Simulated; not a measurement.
Run report: BaIrO$_{3}$, density-of-states calculation (part 1 of 2)

- system: BaIrO$_{3}$ (5 atoms in the cell)
- method: DFT HSE06 form with exact-exchange fraction 0.45, screening 0.3 1/A, scalar-relativistic, plane waves, PAW, spin-polarised

Figures and captions count atoms from 1; the log counts them from 0 in places.

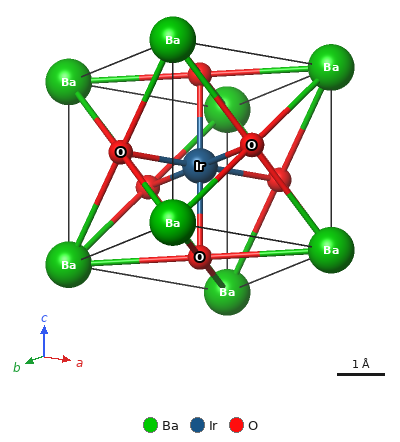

The input geometry (ball-and-stick view of the cell of the calculation, seen at an oblique angle). An atom can appear more than once, as a periodic image.

Input file
```yaml
crystal:
  lattice:
    - [4.1009020423, 0.0, 0.0]
    - [0.0, 4.1009020423, 0.0]
    - [0.0, 0.0, 4.1009020423]
  atoms:
    - { symbol: Ba, position: [0.0, 0.0, 0.0] }
    - { symbol: Ir, position: [0.5, 0.5, 0.5], spin: 0.65 }
    - { symbol: O, position: [0.0, 0.5, 0.5] }
    - { symbol: O, position: [0.5, 0.5, 0.0] }
    - { symbol: O, position: [0.5, 0.0, 0.5] }
basis:
  ecutwfc: 420
  ecutrho_ratio: 4
kpoints:
  mp_grid: { grid: [4, 4, 4] }
hamiltonian:
  xc: { preset: hse06, exx: { coeff: 0.45, omega: 0.3 } }
scf:
  occupations: { method: gaussian, width: 0.05 }
  n_extra_bands: 13
output:
  forces: true
  stress: true
  eigenvalues: true
  populations: true
  dos: { projected: true, de: 0.02 }
  write_density: true
  write_potential: true
  elf: true
  volumetric_format: npy
magnetization:
  spin_polarized: true
checkpoint:
  read: start.run
  write: ck
  compress: false
  write_wavefunctions: false
  write_every: 100000
```

Machine: 4 threads of Arm Neoverse V2, 24 GiB of memory available, shared host.

Launch command:
```bash
dft run input.yaml --threads 4 --pin off --max-ram 8192MiB --backend cpu --events-out ev --progress --plain --runs-dir out
```

Output
```
Warning: output.stress: scf.convergence.dr2_threshold = 1e-7 eV (the SCF's general default) is looser than the 5e-10 eV advised for a printed stress (1e-10 eV for each atom of the cell: 5). What an SCF threshold leaves in a stress goes as its square root, and in the free energy as the threshold itself, and one threshold admits the most on a small cell: of the crystals measured, under no hybrid functional and no lock of the moments, on runs that ended without the residual-converged pass, on stresses that held no estimate of that error, the worst erred by over 100 MPa in a component at 1e-7 eV an atom and by under 5 at 1e-10. Set scf.convergence.dr2_threshold to 5e-10 eV or tighter. The threshold is an SCF's pass mark: one that does not reach it within its budget of iterations ends unconverged, or closes short of it on a stop that the run arms, and scf.convergence.dr2_threshold's page says what that costs each kind of run
Warning: output.stress: scf.exx.energy_threshold = 1e-6 eV is looser than the 5e-8 eV advised for a stress under a hybrid functional (1e-8 eV for each atom of the cell: 5). Every SCF of the exchange loop can meet its threshold on dr2 while the loop round them stops early: no threshold on dr2 bounds what that leaves in the stress. Set scf.exx.energy_threshold to 5e-8 eV or tighter. The threshold is the loop's pass mark: a loop that does not reach it within its budget of cycles ends unconverged, and scf.exx.energy_threshold's page has the law
Warning: checkpoint.read: spin seed differs: saved 2960b6fb55e9…, current b974f55ccfec…; the loaded state replaces the seed-built initial guess (but the starting_ns of a DFT+U solve that opens without the state's occupation matrices), so the run may converge into the producing seed's basin, or, where the symmetry group that follows from this deck's starting moments and starting_ns does not hold the saved magnetisation, lose that magnetisation at its first build. Where atoms have moved since the state was saved, this difference can also decide whether moments are moved with them. A self-consistent run of this deck without the state starts from its starting moments and, under a DFT+U term, its starting_ns
Warning: checkpoint.read: hamiltonian.xc differs: saved pbe, current {"exchange":"pbe","correlation":"pbe","exx":{"coeff":0.45,"omega":0.3}}; the SCF iterates under this deck's functional from the saved state
Warning: checkpoint.read: the saved state's DFT+U term is not this run's: `term`: saved present, current none. As far as this difference goes, the run starts from the state without its orbitals and occupation matrices. It converges under its own deck, and can end on the saved state's solution where another lies lower in energy: compare its result with that of a run that reads no state
scf.n_extra_bands = 13 over 23 filled bands (N_el = 45.0): the run solves 36 bands
Engine: dft, aarch64-unknown-linux-gnu
Pseudopotentials: kind: paw
Pseudopotential: Ba, paw, valence charge 10, recommended cutoff 420 eV (normal), Ba.paw
Pseudopotential: Ir, paw, valence charge 17, recommended cutoff 420 eV (normal), Ir.paw
Pseudopotential: O, paw, valence charge 6, recommended cutoff 420 eV (normal), O.paw
Functional definition: unnamed
  parameter a_1 = 0.45
  parameter omega_1 = 0.3/angstrom
  exchange = pbe_x + (-a_1)*pbe_x_sr(omega_1) + a_1*exact_x_sr(omega_1)
  correlation = pbe_c
Crystal: 5 atoms, lattice volume = 68.967 Å³
Basis set: ecut = 420 eV, 1357 PW (Γ), exchange–correlation on 60×60×60 points (8 copies of the dense FFT grid, shifted against one another)
Bands: 36, of which v1, the nominal top of the filled ones, is band 23 counted from 1 (22 counted from 0)
Symmetry: 48 space group operations
Space group: Pm-3m (ITA 221), of the structure as read, at distance tolerance 4.1e-5 Å
Magnetic group: BNS 221.92 (UNI 1594), of the structure as read, at distance tolerance 4.1e-5 Å
k-points: 10 of 64
Non-local potential: Ba, projectors of the file, l = 0: 3, l = 1: 2, l = 2: 2, l = 3: 2
Non-local potential: Ir, projectors of the file, l = 0: 3, l = 1: 2, l = 2: 2, l = 3: 1
Non-local potential: O, projectors of the file, l = 0: 2, l = 1: 2, l = 2: 1
PAW form: soft (Blöchl's): semilocal exchange-correlation on the pseudo side does not see the compensation charge
PAW frozen core: Ba, regenerated for the run's functional, and the local potential with it (the file was generated under x = pbe(κ = 0.804, μ = 0.2195149727645171), c = pbe(β = 0.06672455060314922))
PAW frozen core: Ir, regenerated for the run's functional, and the local potential with it (the file was generated under x = pbe(κ = 0.804, μ = 0.2195149727645171), c = pbe(β = 0.06672455060314922))
PAW frozen core: O, regenerated for the run's functional, and the local potential with it (the file was generated under x = pbe(κ = 0.804, μ = 0.2195149727645171), c = pbe(β = 0.06672455060314922))
PAW one-centre angular grid: Ba, 194 points (default); XC on 64 Gauss nodes
PAW one-centre angular grid: Ir, 590 points (default); XC on 64 Gauss nodes
PAW one-centre angular grid: O, 110 points (default); XC on 96 Gauss nodes
Initial density: read from a saved state, or passed on in memory by an earlier SCF of this step, an earlier step, the calling program or the single point that the run made first
Starting moments: Σ|m| = 0.65 μB on 1 of 5 sites; this step starts from the density that it was given
Initial wavefunctions: pseudopotential atomic-orbital guess
Functional: x = pbe(κ = 0.804, μ = 0.2195149727645171) + 0.45 (exact − pbe) at short range (hse, ω = 0.3 Å⁻¹), c = pbe(β = 0.06672455060314922)
Exchange kernel: α = 0.4500, screened, ω = 0.3000 Å⁻¹, Wigner–Seitz truncation, v(0) = 502.5507 eV·Å³, q-mesh 4×4×4, nearest image of the exchange supercell L = 16.40 Å, pair-density grid 24×24×24, without the augmentation charges, whose exchange is taken in its separable form by FFT convolution over the k-point mesh (sized by the pseudopotential files, 30×30×30 at the most), smooth part of the exact exchange by density-matrix convolution
Frozen-core exchange: fock
iter 1 solved again at ethr=1.09e-3 eV; its pass at ethr=1.00e-1 eV (dr2=4.93e-1 eV) is discarded
SCF iter   1: F=—  HF=-19597.135389 eV  |F-HF|=—  |Δ(HF+E_count)|=         —  Δρ=1.51e-2 (↑1.51e-2 ↓1.10e-2)  dr2=5.49e-1  dr2_m=1.62e-2  M=1.000 μB ∫|m|=1.100 μB  β_m=0.30  ethr=1.09e-3  ⟨swp⟩=4.6  Hψ=3301  notcnv=0
Mixer restart at iter 1: flushing history
preconditioner: auto → none  [insulator: Δε(μ)=0.210 eV  Ē_g=18.450 eV  σ=0.050 eV  W_gap=0.59  n_scr=18 (ndim 8)  ℏωp=26.5 eV  f_vac=0.001  D(μ)=2.23/eV (n_scr^D=18)]
iter 2 solved again at ethr=9.13e-5 eV; its pass at ethr=1.08e-3 eV (dr2=4.11e-2 eV) is discarded
SCF iter   2: F=—  HF=-19597.007199 eV  |F-HF|=—  |Δ(HF+E_count)|=   1.28e-1  Δρ=7.04e-3 (↑6.50e-3 ↓7.04e-3)  dr2=9.97e-2  dr2_m=5.31e-3  M=1.249 μB ∫|m|=1.327 μB  β_m=0.30  ethr=9.13e-5  ⟨swp⟩=4.0  Hψ=3036  notcnv=0
preconditioner: auto → Kerker (q_TF=auto, 2.541 Å⁻¹)  [metal: Δε(μ)=0.056 eV  Ē_g=18.363 eV  σ=0.050 eV  W_gap=0.46  n_scr=18 (ndim 8)  ℏωp=26.5 eV  f_vac=0.001  D(μ)=4.51/eV (n_scr^D=56)]
spin=Collinear: Kerker preconditioning applied to the charge; magnetization (m = ρ↑ − ρ↓) channel mixes plain (no charge-response kernel on spin).
SCF iter   3: F=—  HF=-19596.996700 eV  |F-HF|=—  |Δ(HF+E_count)|=   1.05e-2  Δρ=4.04e-3 (↑4.04e-3 ↓3.95e-3)  dr2=6.61e-2  dr2_m=1.48e-3  M=1.199 μB ∫|m|=1.282 μB  β_m=0.46  ethr=9.10e-5  ⟨swp⟩=2.1  Hψ=1366  notcnv=0
SCF iter   4: F=—  HF=-19596.991331 eV  |F-HF|=—  |Δ(HF+E_count)|=   5.37e-3  Δρ=1.49e-3 (↑1.49e-3 ↓1.34e-3)  dr2=5.67e-2  dr2_m=2.24e-4  M=1.190 μB ∫|m|=1.276 μB  β_m=0.66  ethr=3.20e-5  ⟨swp⟩=3.5  Hψ=1560  notcnv=0
SCF iter   5: F=—  HF=-19597.221747 eV  |F-HF|=—  |Δ(HF+E_count)|=   2.30e-1  Δρ=6.10e-3 (↑6.10e-3 ↓4.23e-3)  dr2=2.94e-2  dr2_m=7.50e-3  M=1.000 μB ∫|m|=1.129 μB  β_m=0.66  ethr=9.33e-6  ⟨swp⟩=5.0  Hψ=2475  notcnv=0
SCF iter   6: F=—  HF=-19597.215978 eV  |F-HF|=—  |Δ(HF+E_count)|=   5.77e-3  Δρ=2.86e-3 (↑2.86e-3 ↓2.22e-3)  dr2=7.73e-3  dr2_m=2.75e-3  M=1.000 μB ∫|m|=1.129 μB  β_m=0.83  ethr=9.33e-6  ⟨swp⟩=3.8  Hψ=1750  notcnv=0
SCF iter   7: F=—  HF=-19597.215899 eV  |F-HF|=—  |Δ(HF+E_count)|=   7.88e-5  Δρ=4.38e-4 (↑4.38e-4 ↓4.30e-4)  dr2=6.27e-3  dr2_m=2.21e-5  M=1.000 μB ∫|m|=1.127 μB  β_m=0.84  ethr=3.66e-6  ⟨swp⟩=2.7  Hψ=1207  notcnv=0
SCF iter   8: F=—  HF=-19597.252653 eV  |F-HF|=—  |Δ(HF+E_count)|=   3.68e-2  Δρ=2.21e-3 (↑2.21e-3 ↓1.05e-3)  dr2=1.93e-3  dr2_m=7.97e-4  M=1.000 μB ∫|m|=1.111 μB  β_m=0.84  ethr=5.03e-7  ⟨swp⟩=4.7  Hψ=2341  notcnv=0
SCF iter   9: F=—  HF=-19597.252246 eV  |F-HF|=—  |Δ(HF+E_count)|=   4.06e-4  Δρ=3.23e-4 (↑3.23e-4 ↓2.59e-4)  dr2=2.85e-4  dr2_m=4.36e-5  M=1.000 μB ∫|m|=1.110 μB  β_m=0.92  ethr=5.03e-7  ⟨swp⟩=4.0  Hψ=1578  notcnv=0
SCF iter  10: F=—  HF=-19597.252238 eV  |F-HF|=—  |Δ(HF+E_count)|=   8.11e-6  Δρ=2.75e-5 (↑2.75e-5 ↓2.70e-5)  dr2=2.54e-4  dr2_m=1.63e-7  M=1.000 μB ∫|m|=1.110 μB  β_m=0.96  ethr=7.50e-8  ⟨swp⟩=3.0  Hψ=1305  notcnv=0
SCF iter  11: F=-19597.252668 eV  HF=-19597.252673 eV  |F-HF|=4.42e-6  |Δ(HF+E_count)|=   4.35e-4  Δρ=3.66e-4 (↑3.54e-4 ↓3.66e-4)  dr2=3.28e-5  dr2_m=6.63e-5  M=1.000 μB ∫|m|=1.111 μB  ethr=6.33e-9  ⟨swp⟩=5.2  Hψ=2652  notcnv=0
SCF 1 stopped early in 11 iterations: F = -19597.252668 eV  dr2 = 3.28e-5
  greatest PAW one-centre occupation: 1.000 electrons in one spin orbital (limit 2), on the Ir atom at site 1 (counted from 0), in its partial waves of l = 0
hybrid outer 1: dexx = +3.200e-1 eV, tail = 1.83e-3 eV
Initial density: handed on by an earlier stage of this run
Initial wavefunctions: those handed on with the density
Exchange kernel: α = 0.4500, screened, ω = 0.3000 Å⁻¹, Wigner–Seitz truncation, v(0) = 502.5507 eV·Å³, q-mesh 4×4×4, nearest image of the exchange supercell L = 16.40 Å, pair-density grid 24×24×24, without the augmentation charges, whose exchange is taken in its separable form by FFT convolution over the k-point mesh (sized by the pseudopotential files, 30×30×30 at the most), smooth part of the exact exchange by density-matrix convolution
Frozen-core exchange: fock
```

Time and hardware: the run behind this (5 atoms in its input) took 29 s on 4 threads of Arm Neoverse V2. The machine was shared, so the time is rough. The program was a development build.
